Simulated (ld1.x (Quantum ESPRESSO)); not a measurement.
# Yb: related potentials compared

One potential is built and tested. Then a few of its settings are changed, to learn what that costs or gains.

Program: ld1.x (Quantum ESPRESSO) 7.5. Reference atom: PBEsol, scalar-relativistic, spherical and spin-unpolarised. All values are calculated.

2 further runs of the same task are left out: 2 that didn't finish.

## (1) The design

Typed settings, in words:

* element: ytterbium (Yb, Z = 70)
* type: ultrasoft
* frozen core: [Kr] 4d10
* valence charge: 24
* reference configuration: 4f14 5s2 5p6 5d0 6s2 6p0
* partial waves: 5s (bound): rcut 1.60, rcutus 1.80 bohr; 6s (bound): rcut 1.60, rcutus 1.80 bohr; 5p (bound): rcut 2.15, rcutus 2.40 bohr; 6p (bound, empty): rcut 2.15, rcutus 2.40 bohr; 5d (bound, empty): rcut 2.05, rcutus 2.45 bohr; 5d channel at 0.45 Ry: rcut 2.05, rcutus 2.45 bohr; 4f (bound): rcut 0.70, rcutus 0.80 bohr; 4f channel at 0.3 Ry: rcut 0.70, rcutus 0.80 bohr
* local potential: all-electron potential smoothed inside 1.06 bohr (lloc = -2)
* core correction: not asked for
* augmentation charge: PSQ, inside the norm-conserving radii

The nodes and maxima of the atom's own shells, from an earlier all-electron run, set the scale for the radii.

All-electron outer shells of the reference configuration (PBEsol, scalar-relativistic, ld1.x):

```csv
shell,level (eV),outermost node (bohr),outermost maximum (bohr)
4p,-337.91,0.26,0.48
4d,-177.80,0.24,0.49
5s,-54.97,0.58,1.07
5p,-27.46,0.62,1.24
6s,-3.94,1.46,3.28
4f,-3.06,–,0.49
6p,-1.08,1.81,4.66
5d,-0.68,0.70,2.12
```

## (2) The first potential

Input file Yb.in:

```
 &input
   title='Yb', zed=70., rel=1, dft='PBESOL', iswitch=3,
   config='[Xe] 4f14 5d0 6s2 6p0',
   nld=4, rlderiv=2.65, eminld=-6.0, emaxld=5.0, deld=0.02
 /
 &inputp
   pseudotype=3, tm=.true., lloc=-2, rcloc=1.06,
   nlcc=.false.,
   which_augfun='PSQ', rmatch_augfun_nc=.true.,
   file_pseudopw='Yb.UPF', file_wfcaegen='ae.wfc', file_wfcncgen='nc.wfc', file_beta='beta', file_chi='chi', file_wfcusgen='us.wfc'
 /
8
5S  1  0   2.00   0.00  1.60  1.80  0.0
6S  2  0   2.00   0.00  1.60  1.80  0.0
5P  2  1   6.00   0.00  2.15  2.40  0.0
6P  3  1   0.00   0.00  2.15  2.40  0.0
5D  3  2   0.00   0.00  2.05  2.45  0.0
5D  3  2   0.00   0.45  2.05  2.45  0.0
4F  4  3  14.00   0.00  0.70  0.80  0.0
4F  4  3   0.00   0.30  0.70  0.80  0.0
 &test
   configts(1)='4f14 5s2 5p6 5d0 6s2 6p0'
 /
```

The run is started by

```console
ld1.x < Yb.in > Yb.out
```

Output in Yb.out (without the banner and most projector matrices):

```text
     Program LD1 v.7.5
     --------------------------- All-electron run ----------------------------

     Yb
     scalar relativistic calculation

     atomic number is 70.00
     dft =PBESOL   lsd =0 sic =0 latt =0  beta=0.20 tr2=1.0E-14
     Exchange-correlation= PBESOL
                           (   1   4  10   8   0   0   0)
     mesh =1269 r(mesh) =  99.63413 a.u. xmin = -7.00 dx = 0.01250
     1 Ry =  13.60569312 eV, c = 137.03599908

     n l     nl                  e(Ry)          e(Ha)          e(eV)
     1 0     1S 1( 2.00)     -4499.7418     -2249.8709    -61222.1055
     2 0     2S 1( 2.00)      -762.3879      -381.1940    -10372.8161
     2 1     2P 1( 6.00)      -671.9551      -335.9775     -9142.4144
     3 0     3S 1( 2.00)      -171.8240       -85.9120     -2337.7846
     3 1     3P 1( 6.00)      -144.5695       -72.2848     -1966.9685
     4 0     4S 1( 2.00)       -33.7819       -16.8909      -459.6255
     4 1     4P 1( 6.00)       -24.8361       -12.4180      -337.9119
     3 2     3D 1(10.00)      -111.3884       -55.6942     -1515.5160
     5 0     5S 1( 2.00)        -4.0404        -2.0202       -54.9721
     5 1     5P 1( 6.00)        -2.0182        -1.0091       -27.4595
     4 2     4D 1(10.00)       -13.0682        -6.5341      -177.8024
     4 3     4F 1(14.00)        -0.2249        -0.1124        -3.0596
     5 2     5D 1( 0.00)        -0.0499        -0.0249        -0.6784
     6 0     6S 1( 2.00)        -0.2893        -0.1447        -3.9362
     6 1     6P 1( 0.00)        -0.0797        -0.0398        -1.0841

     final scf error:  7.7E-15 reached in  34 iterations

     Etot =  -28110.876065 Ry,  -14055.438033 Ha, -382467.953163 eV

     Ekin =   30636.252158 Ry,   15318.126079 Ha,  416827.445300 eV
     Encl =  -69211.796673 Ry,  -34605.898336 Ha, -941674.466021 eV
     Eh   =   11041.470558 Ry,    5520.735279 Ha,  150226.860045 eV
     Exc  =    -576.802109 Ry,    -288.401054 Ha,   -7847.792487 eV

     normalization and overlap integrals

     s(1S/1S) =  1.000000  <r> =   0.0197  <r2> =    0.0005  r(max) =   0.0123
     s(2S/2S) =  1.000000  <r> =   0.0833  <r2> =    0.0082  r(max) =   0.0708
     s(2P/2P) =  1.000000  <r> =   0.0742  <r2> =    0.0067  r(max) =   0.0572
     s(3S/3S) =  1.000000  <r> =   0.2168  <r2> =    0.0537  r(max) =   0.1997
     s(3P/3P) =  1.000000  <r> =   0.2163  <r2> =    0.0542  r(max) =   0.1972
     s(4S/4S) =  1.000000  <r> =   0.4880  <r2> =    0.2689  r(max) =   0.4557
     s(4P/4P) =  1.000000  <r> =   0.5184  <r2> =    0.3059  r(max) =   0.4790
     s(3D/3D) =  1.000000  <r> =   0.1961  <r2> =    0.0451  r(max) =   0.1595
     s(5S/5S) =  1.000000  <r> =   1.2080  <r2> =    1.6462  r(max) =   1.0661
     s(5P/5P) =  1.000000  <r> =   1.4507  <r2> =    2.4070  r(max) =   1.2386
     s(4D/4D) =  1.000000  <r> =   0.5602  <r2> =    0.3646  r(max) =   0.4912
     s(4F/4F) =  1.000001  <r> =   0.7912  <r2> =    0.8859  r(max) =   0.4851
     s(5D/5D) =  1.000000  <r> =   3.8321  <r2> =   19.6663  r(max) =   2.1202
     s(6S/6S) =  1.000000  <r> =   3.9084  <r2> =   17.4593  r(max) =   3.2838
     s(6P/6P) =  1.000000  <r> =   5.7870  <r2> =   39.0182  r(max) =   4.6600

     ------------------------ End of All-electron run ------------------------

     --------------------- Generating US pseudopotential ---------------------

      Generating local potential from pseudized AE potential:
      Matching radius rcloc =   1.0600
      Enforcing V''(0)=0 (lloc=-2)

      Local pseudo, rcloc= 1.053 Estimated cut-off energy=    28.63 Ry
      Wfc-us  5S rcutus= 1.780  Estimated cut-off energy=    16.94 Ry
      Wfc-us  6S rcutus= 1.780  Estimated cut-off energy=    33.06 Ry
      Wfc-us  5P rcutus= 2.402  Estimated cut-off energy=    14.83 Ry
      Wfc-us  6P rcutus= 2.402  Estimated cut-off energy=    27.60 Ry
      Wfc-us  5D rcutus= 2.463  Estimated cut-off energy=    18.39 Ry
      Wfc-us  5D rcutus= 2.463  Estimated cut-off energy=    19.98 Ry
      Wfc-us  4F rcutus= 0.800  Estimated cut-off energy=   244.32 Ry
      Wfc-us  4F rcutus= 0.800  Estimated cut-off energy=   246.77 Ry

     Q pseudized with Bessel functions
     Expected ecutrho=    1319.7939 due to l1=  3   l2=  3

     ------------------- End of pseudopotential generation -------------------

     [... the all-electron block is printed once more ...]


     Computing logarithmic derivative in   2.63867
     Computing logarithmic derivative in   2.63867
     Computing the partial wave expansion
     R is outside the sphere for l=    0 j= 0.00
     R is outside the sphere for l=    0 j= 0.00
     R is outside the sphere for l=    1 j= 0.00
     R is outside the sphere for l=    1 j= 0.00
     R is outside the sphere for l=    2 j= 0.00
     R is outside the sphere for l=    2 j= 0.00
     R is outside the sphere for l=    3 j= 0.00
     R is outside the sphere for l=    3 j= 0.00

     ---------------------- Testing the pseudopotential ----------------------

     Yb
     scalar relativistic calculation

     atomic number is 70.00   valence charge is 24.00
     dft =PBESOL   lsd =0 sic =0 latt =0  beta=0.20 tr2=1.0E-14
     mesh =1269 r(mesh) =  99.63413 xmin = -7.00 dx = 0.01250

     n l     nl             e AE (Ry)        e PS (Ry)    De AE-PS (Ry)
     4 3     4F   1(14.00)       -0.22488       -0.22484       -0.00004
     1 0     5S   1( 2.00)       -4.04038       -4.04024       -0.00014
     2 1     5P   1( 6.00)       -2.01824       -2.01813       -0.00010
     3 2     5D   1( 0.00)       -0.04986       -0.04982       -0.00004
     2 0     6S   1( 2.00)       -0.28930       -0.28928       -0.00002
     3 1     6P   1( 0.00)       -0.07968       -0.07967       -0.00001

     eps = 2.9E-15  iter = 15

     Etot =  -28110.876065 Ry,  -14055.438033 Ha, -382467.953163 eV
     Etotps =  -519.486353 Ry,    -259.743177 Ha,   -7067.971902 eV

     Ekin =     334.433860 Ry,     167.216930 Ha,    4550.204463 eV
     Encl =   -1277.770426 Ry,    -638.885213 Ha,  -17384.952293 eV
     Ehrt =     510.437679 Ry,     255.218840 Ha,    6944.858421 eV
     Ecxc =     -47.621848 Ry,     -23.810924 Ha,    -647.928244 eV
     Epseu=     -38.965619 Ry,     -19.482809 Ha,    -530.154248 eV

     ---------------------- End of pseudopotential test ----------------------
```

It took 3.6 s on 1 thread, shared host. (Generation and the later configuration tests together.)

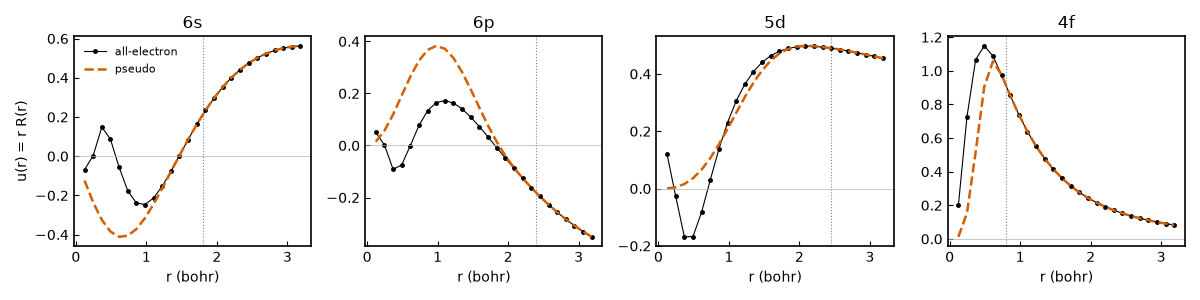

Bound waves of the atom and their pseudo partners (6s, 6p, 5d, 4f), with the matching radii dotted. The curves join 26 sampled radii, too few to resolve the innermost nodes.

## (3) Configuration tests

Input file Yb.test.in:

```
 &input
   title='Yb', zed=70., rel=1, dft='PBESOL', iswitch=2,
   config='[Xe] 4f14 5d0 6s2 6p0'
 /
 &test
   file_pseudo='Yb.UPF', nconf=8,
   configts(1)='4f14 5s2 5p6 5d0 6s2 6p0',
   configts(2)='4f14 5s2 5p6 5d0 6s1 6p0',
   configts(3)='4f14 5s2 5p6 5d0 6s0 6p0',
   configts(4)='4f13 5s2 5p6 5d0 6s0 6p0',
   configts(5)='4f14 5s2 5p6 5d0.5 6s1.5 6p0',
   configts(6)='4f14 5s2 5p6 5d1 6s0 6p0',
   configts(7)='4f14 5s2 5p5 5d0 6s2 6p0',
   configts(8)='4f14 5s1 5p6 5d0 6s2 6p0'
 /
```

The run is started by

```console
ld1.x < Yb.test.in > Yb.test.out
```

Yb.test.out, the pseudopotential blocks, each with the warnings that came before it:

```text
     ---------------------- Testing the pseudopotential ----------------------

     Yb
     scalar relativistic calculation

     atomic number is 70.00   valence charge is 24.00
     dft =PBESOL   lsd =0 sic =0 latt =0  beta=0.20 tr2=1.0E-14
     mesh =1269 r(mesh) =  99.63413 xmin = -7.00 dx = 0.01250

     n l     nl             e AE (Ry)        e PS (Ry)    De AE-PS (Ry)
     4 3     4F   1(14.00)       -0.22488       -0.22484       -0.00004
     1 0     5S   1( 2.00)       -4.04038       -4.04024       -0.00014
     2 1     5P   1( 6.00)       -2.01824       -2.01813       -0.00010
     3 2     5D   1( 0.00)       -0.04986       -0.04982       -0.00004
     2 0     6S   1( 2.00)       -0.28930       -0.28928       -0.00002
     3 1     6P   1( 0.00)       -0.07968       -0.07967       -0.00001

     eps = 1.8E-15  iter = 15

     Etot =  -28110.876065 Ry,  -14055.438033 Ha, -382467.953163 eV
     Etotps =  -519.486354 Ry,    -259.743177 Ha,   -7067.971909 eV

     Ekin =     334.433859 Ry,     167.216929 Ha,    4550.204454 eV
     Encl =   -1277.770426 Ry,    -638.885213 Ha,  -17384.952294 eV
     Ehrt =     510.437679 Ry,     255.218840 Ha,    6944.858422 eV
     Ecxc =     -47.621848 Ry,     -23.810924 Ha,    -647.928244 eV
     Epseu=     -38.965618 Ry,     -19.482809 Ha,    -530.154247 eV

     ---------------------- End of pseudopotential test ----------------------

     ---------------------- Testing the pseudopotential ----------------------

     Yb
     scalar relativistic calculation

     atomic number is 70.00   valence charge is 24.00
     dft =PBESOL   lsd =0 sic =0 latt =0  beta=0.20 tr2=1.0E-14
     mesh =1269 r(mesh) =  99.63413 xmin = -7.00 dx = 0.01250

     n l     nl             e AE (Ry)        e PS (Ry)    De AE-PS (Ry)
     4 3     4F   1(14.00)       -0.72019       -0.72017       -0.00002
     1 0     5S   1( 2.00)       -4.54179       -4.54114       -0.00066
     2 1     5P   1( 6.00)       -2.51872       -2.51722       -0.00150
     3 2     5D   1( 0.00)       -0.47562       -0.47523       -0.00039
     2 0     6S   1( 1.00)       -0.68059       -0.68040       -0.00018
     3 1     6P   1( 0.00)       -0.40311       -0.40357        0.00046

     eps = 7.4E-15  iter = 11

     Etot =  -28110.395071 Ry,  -14055.197535 Ha, -382461.408896 eV
     Etotps =  -519.005247 Ry,    -259.502624 Ha,   -7061.426122 eV
     dEtot_ae =       0.480995 Ry
     dEtot_ps =       0.481106 Ry,   Delta E=      -0.000112 Ry

     Ekin =     334.473734 Ry,     167.236867 Ha,    4550.746981 eV
     Encl =   -1265.904178 Ry,    -632.952089 Ha,  -17223.503769 eV
     Ehrt =     498.826853 Ry,     249.413426 Ha,    6786.885083 eV
     Ecxc =     -47.324448 Ry,     -23.662224 Ha,    -643.881916 eV
     Epseu=     -39.077208 Ry,     -19.538604 Ha,    -531.672502 eV

     ---------------------- End of pseudopotential test ----------------------

     ---------------------- Testing the pseudopotential ----------------------

     Yb
     scalar relativistic calculation

     atomic number is 70.00   valence charge is 24.00
     dft =PBESOL   lsd =0 sic =0 latt =0  beta=0.20 tr2=1.0E-14
     mesh =1269 r(mesh) =  99.63413 xmin = -7.00 dx = 0.01250

     n l     nl             e AE (Ry)        e PS (Ry)    De AE-PS (Ry)
     4 3     4F   1(14.00)       -1.29810       -1.29838        0.00028
     1 0     5S   1( 2.00)       -5.12795       -5.12545       -0.00250
     2 1     5P   1( 6.00)       -3.10080       -3.09647       -0.00434
     3 2     5D   1( 0.00)       -0.97780       -0.97603       -0.00176
     2 0     6S   1( 0.00)       -1.10689       -1.10623       -0.00066
     3 1     6P   1( 0.00)       -0.75592       -0.75848        0.00256

     eps = 6.4E-15  iter = 19

     Etot =  -28109.503842 Ry,  -14054.751921 Ha, -382449.283110 eV
     Etotps =  -518.114016 Ry,    -259.057008 Ha,   -7049.300303 eV
     dEtot_ae =       1.372224 Ry
     dEtot_ps =       1.372338 Ry,   Delta E=      -0.000114 Ry

     Ekin =     334.424911 Ry,     167.212456 Ha,    4550.082715 eV
     Encl =   -1252.036002 Ry,    -626.018001 Ha,  -17034.817624 eV
     Ehrt =     485.784795 Ry,     242.892397 Ha,    6609.438842 eV
     Ecxc =     -47.028381 Ry,     -23.514191 Ha,    -639.853724 eV
     Epseu=     -39.259339 Ry,     -19.629669 Ha,    -534.150513 eV

     ---------------------- End of pseudopotential test ----------------------

     BEWARE! Errors in PS-KS equations
     Warning: n=1, l=0 expected 0 nodes, found 1
     Warning: n=2, l=0 expected 1 nodes, found 4
     Warning: n=2, l=1 expected 0 nodes, found 1
     ---------------------- Testing the pseudopotential ----------------------

     Yb
     scalar relativistic calculation

     atomic number is 70.00   valence charge is 24.00
     dft =PBESOL   lsd =0 sic =0 latt =0  beta=0.20 tr2=1.0E-14
     mesh =1269 r(mesh) =  99.63413 xmin = -7.00 dx = 0.01250

     n l     nl             e AE (Ry)        e PS (Ry)    De AE-PS (Ry)
     4 3     4F   1(13.00)       -2.64933       -2.78059        0.13126  !
     1 0     5S   1( 2.00)       -6.30877       -8.07387        1.76510  !
     2 1     5P   1( 6.00)       -4.20068       -4.20068        0.00000
     3 2     5D   1( 0.00)       -1.83833       -1.83833        0.00000
     2 0     6S   1( 0.00)       -1.76671       -1.76671        0.00000
     3 1     6P   1( 0.00)       -1.31074       -1.31074        0.00000

     eps = 5.6E-15  iter = 31

     Etot =  -28107.546796 Ry,  -14053.773398 Ha, -382422.656151 eV
     Etotps =   -77.499554 Ry,     -38.749777 Ha,   -1054.435153 eV
     dEtot_ae =       3.329269 Ry
     dEtot_ps =     441.986799 Ry,   Delta E=    -438.657530 Ry

     Ekin =     -77.499554 Ry,     -38.749777 Ha,   -1054.435153 eV
     Encl =       0.000000 Ry,       0.000000 Ha,       0.000000 eV
     Ehrt =       0.000000 Ry,       0.000000 Ha,       0.000000 eV
     Ecxc =       0.000000 Ry,       0.000000 Ha,       0.000000 eV

     ---------------------- End of pseudopotential test ----------------------

     ---------------------- Testing the pseudopotential ----------------------

     Yb
     scalar relativistic calculation

     atomic number is 70.00   valence charge is 24.00
     dft =PBESOL   lsd =0 sic =0 latt =0  beta=0.20 tr2=1.0E-14
     mesh =1269 r(mesh) =  99.63413 xmin = -7.00 dx = 0.01250

     n l     nl             e AE (Ry)        e PS (Ry)    De AE-PS (Ry)
     4 3     4F   1(14.00)       -0.21163       -0.21263        0.00100
     1 0     5S   1( 2.00)       -4.02445       -4.02480        0.00034
     2 1     5P   1( 6.00)       -2.00431       -2.00515        0.00085
     3 2     5D   1( 0.50)       -0.04864       -0.04859       -0.00005
     2 0     6S   1( 1.50)       -0.28906       -0.28904       -0.00002
     3 1     6P   1( 0.00)       -0.08438       -0.08418       -0.00020

     eps = 2.2E-15  iter = 15

     Etot =  -28110.756147 Ry,  -14055.378074 Ha, -382466.321595 eV
     Etotps =  -519.366338 Ry,    -259.683169 Ha,   -7066.339012 eV
     dEtot_ae =       0.119918 Ry
     dEtot_ps =       0.120016 Ry,   Delta E=      -0.000098 Ry

     Ekin =     334.232882 Ry,     167.116441 Ha,    4547.470030 eV
     Encl =   -1278.018782 Ry,    -639.009391 Ha,  -17388.331357 eV
     Ehrt =     510.724179 Ry,     255.362090 Ha,    6948.756452 eV
     Ecxc =     -47.642332 Ry,     -23.821166 Ha,    -648.206950 eV
     Epseu=     -38.662285 Ry,     -19.331143 Ha,    -526.027189 eV

     ---------------------- End of pseudopotential test ----------------------

     ---------------------- Testing the pseudopotential ----------------------

     Yb
     scalar relativistic calculation

     atomic number is 70.00   valence charge is 24.00
     dft =PBESOL   lsd =0 sic =0 latt =0  beta=0.20 tr2=1.0E-14
     mesh =1269 r(mesh) =  99.63413 xmin = -7.00 dx = 0.01250

     n l     nl             e AE (Ry)        e PS (Ry)    De AE-PS (Ry)
     4 3     4F   1(14.00)       -0.61333       -0.61549        0.00215
     1 0     5S   1( 2.00)       -4.42662       -4.42758        0.00096
     2 1     5P   1( 6.00)       -2.41059       -2.41211        0.00152
     3 2     5D   1( 1.00)       -0.40779       -0.40771       -0.00008
     2 0     6S   1( 0.00)       -0.62889       -0.62879       -0.00010
     3 1     6P   1( 0.00)       -0.36836       -0.36770       -0.00066

     eps = 6.5E-15  iter = 15

     Etot =  -28110.181658 Ry,  -14055.090829 Ha, -382458.505270 eV
     Etotps =  -518.791593 Ry,    -259.395797 Ha,   -7058.519212 eV
     dEtot_ae =       0.694407 Ry
     dEtot_ps =       0.694760 Ry,   Delta E=      -0.000353 Ry

     Ekin =     333.757607 Ry,     166.878803 Ha,    4541.003573 eV
     Encl =   -1268.307501 Ry,    -634.153750 Ha,  -17256.202640 eV
     Ehrt =     501.254701 Ry,     250.627350 Ha,    6819.917636 eV
     Ecxc =     -47.470883 Ry,     -23.735441 Ha,    -645.874262 eV
     Epseu=     -38.025517 Ry,     -19.012759 Ha,    -517.363520 eV

     ---------------------- End of pseudopotential test ----------------------

     ---------------------- Testing the pseudopotential ----------------------

     Yb
     scalar relativistic calculation

     atomic number is 70.00   valence charge is 24.00
     dft =PBESOL   lsd =0 sic =0 latt =0  beta=0.20 tr2=1.0E-14
     mesh =1269 r(mesh) =  99.63413 xmin = -7.00 dx = 0.01250

     n l     nl             e AE (Ry)        e PS (Ry)    De AE-PS (Ry)
     4 3     4F   1(14.00)       -1.10966       -1.12634        0.01668  !
     1 0     5S   1( 2.00)       -4.92910       -4.92817       -0.00093
     2 1     5P   1( 5.00)       -2.86734       -2.86888        0.00154
     3 2     5D   1( 0.00)       -0.67741       -0.67578       -0.00163
     2 0     6S   1( 2.00)       -0.80401       -0.80290       -0.00111
     3 1     6P   1( 0.00)       -0.47880       -0.47966        0.00086

     eps = 8.3E-15  iter = 19

     Etot =  -28108.447651 Ry,  -14054.223826 Ha, -382434.912907 eV
     Etotps =  -517.056220 Ry,    -258.528110 Ha,   -7034.908251 eV
     dEtot_ae =       2.428414 Ry
     dEtot_ps =       2.430134 Ry,   Delta E=      -0.001720 Ry

     Ekin =     341.860086 Ry,     170.930043 Ha,    4651.243418 eV
     Encl =   -1255.521136 Ry,    -627.760568 Ha,  -17082.235292 eV
     Ehrt =     490.083691 Ry,     245.041846 Ha,    6667.928306 eV
     Ecxc =     -46.790263 Ry,     -23.395132 Ha,    -636.613962 eV
     Epseu=     -46.688597 Ry,     -23.344298 Ha,    -635.230720 eV

     ---------------------- End of pseudopotential test ----------------------

     ---------------------- Testing the pseudopotential ----------------------

     Yb
     scalar relativistic calculation

     atomic number is 70.00   valence charge is 24.00
     dft =PBESOL   lsd =0 sic =0 latt =0  beta=0.20 tr2=1.0E-14
     mesh =1269 r(mesh) =  99.63413 xmin = -7.00 dx = 0.01250

     n l     nl             e AE (Ry)        e PS (Ry)    De AE-PS (Ry)
     4 3     4F   1(14.00)       -1.18269       -1.16942       -0.01327  !
     1 0     5S   1( 1.00)       -4.98419       -4.97271       -0.01148  !
     2 1     5P   1( 6.00)       -2.91049       -2.90763       -0.00287
     3 2     5D   1( 0.00)       -0.69296       -0.69296        0.00000
     2 0     6S   1( 2.00)       -0.80735       -0.80633       -0.00102
     3 1     6P   1( 0.00)       -0.47968       -0.48112        0.00144

     eps = 8.1E-15  iter = 21

     Etot =  -28106.380770 Ry,  -14053.190385 Ha, -382406.791552 eV
     Etotps =  -514.994023 Ry,    -257.497011 Ha,   -7006.850631 eV
     dEtot_ae =       4.495296 Ry
     dEtot_ps =       4.492331 Ry,   Delta E=       0.002964 Ry

     Ekin =     342.179271 Ry,     171.089635 Ha,    4655.586149 eV
     Encl =   -1254.313842 Ry,    -627.156921 Ha,  -17065.809216 eV
     Ehrt =     489.170120 Ry,     244.585060 Ha,    6655.498540 eV
     Ecxc =     -46.704676 Ry,     -23.352338 Ha,    -635.449489 eV
     Epseu=     -45.324895 Ry,     -22.662448 Ha,    -616.676614 eV

     ---------------------- End of pseudopotential test ----------------------
```

1 test gave no usable energy difference (4f13 5s2 5p6 5d0 6s0 6p0).

The tests as a table, with energies relative to 4f14 5s2 5p6 5d0 6s2 6p0.

| valence configuration | charge | ΔE all-electron (eV) | error AE − PS (meV) |
| --- | --- | --- | --- |
| 4f14 5s2 5p6 5d0 6s1 6p0 | +1 | 6.544 | -1.5 |
| 4f14 5s2 5p6 5d0 6s0 6p0 | +2 | 18.670 | -1.6 |
| 4f14 5s2 5p6 5d0.5 6s1.5 6p0 | 0 | 1.632 | -1.3 |
| 4f14 5s2 5p6 5d1 6s0 6p0 | +1 | 9.448 | -4.8 |
| 4f14 5s2 5p5 5d0 6s2 6p0 | +1 | 33.040 | -23 |
| 4f14 5s1 5p6 5d0 6s2 6p0 | +1 | 61.162 | +40 |

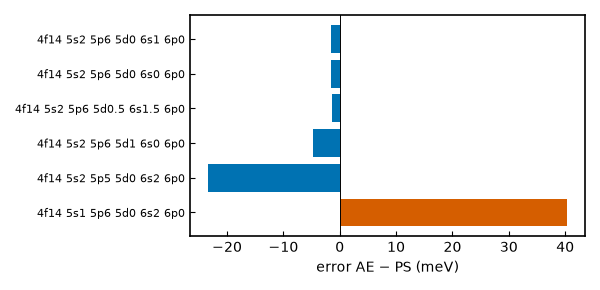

Error of the potential in each test configuration.

[end of part 1 of 2]
